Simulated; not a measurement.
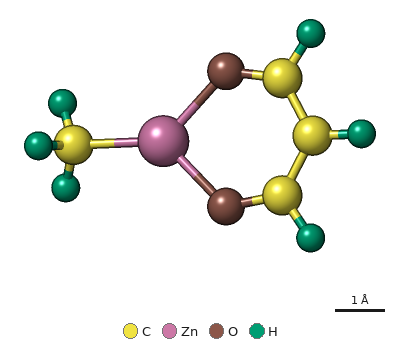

Starting structure of C$_{4}$H$_{6}$O$_{2}$Zn. Style: ball-and-stick. Shown at a tilt.

The start comes from GFN2-xTB.

Level of theory: RKS PBE0-D4/def2-TZVP.

The input:
```yaml
crystal:
  periodic: [false, false, false]
  atoms:
    - {symbol: C, position_ang: [0.022820, -1.233560, 2.726040]}
    - {symbol: Zn, position_ang: [0.015100, -0.410210, 0.917320]}
    - {symbol: O, position_ang: [-0.057720, -1.123880, -0.926120]}
    - {symbol: C, position_ang: [-0.065890, -0.441900, -1.980110]}
    - {symbol: C, position_ang: [-0.021770, 0.944080, -2.085690]}
    - {symbol: C, position_ang: [0.041260, 1.780290, -0.976790]}
    - {symbol: O, position_ang: [0.067280, 1.438540, 0.231460]}
    - {symbol: H, position_ang: [-0.598010, -2.121100, 2.758650]}
    - {symbol: H, position_ang: [-0.345670, -0.544800, 3.476770]}
    - {symbol: H, position_ang: [1.023310, -1.529530, 3.021580]}
    - {symbol: H, position_ang: [-0.114400, -1.010290, -2.922920]}
    - {symbol: H, position_ang: [-0.037440, 1.388240, -3.067020]}
    - {symbol: H, position_ang: [0.071140, 2.864120, -1.173180]}
basis:
  gaussian: {orbitals: def2-TZVP}
hamiltonian: {xc: pbe0, dispersion: d4}
relax: {f_tol: 0.005, max_steps: 150}
```

Command:
```bash
dft run in.yaml --threads 4 --pin off --events-out ev --progress --plain --max-ram 11315MiB
```

**Where does the relaxation end?**

H10 moves most after the best rigid fit: 0.066 Å. Largest moves by element: H 0.066 Å, C 0.046 Å, O 0.037 Å, Zn 0.008 Å. Near-neighbour distances that change, for instance: C1–Zn2 1.987 → 1.944 Å, C1–H10 1.084 → 1.092 Å, Zn2–O3 1.978 → 1.971 Å, C6–O7 1.256 → 1.260 Å. Among the angles between lasting bonds that change: O3–Zn2–O7 90.9° → 93.0°. The energy falls by 0.63 kcal/mol in 4 accepted moves (5 points after the start). Largest force component: 0.56 eV/Å at the start, 0.0028 eV/Å at the end. The line search rejected the trial step at point 4 of the run, counted from 0.

Step by step:

```csv
step,"E − E(0), kcal/mol","largest force component, eV/Å",note
0,0.00,0.5587,
1,-0.55,0.2411,
2,-0.62,0.0626,
3,-0.62,0.0538,
4,-0.60,0.1369,rejected
5,-0.63,0.0028,
```

The structure at the end:

```xyz
13

C     0.0219   -1.2146    2.6846
Zn    0.0074   -0.4113    0.9141
O    -0.0667   -1.1549   -0.9098
C    -0.0676   -0.4587   -1.9605
C    -0.0185    0.9297   -2.0540
C     0.0405    1.7773   -0.9510
O     0.0593    1.4488    0.2658
H    -0.6015   -2.1105    2.7094
H    -0.3476   -0.5131    3.4348
H     1.0379   -1.5040    2.9629
H    -0.1128   -1.0207   -2.9037
H    -0.0270    1.3750   -3.0397
H     0.0746    2.8569   -1.1530
```

After the run, drawn alike:

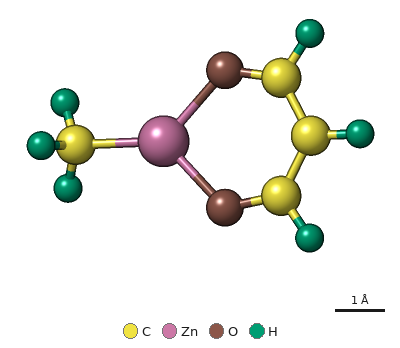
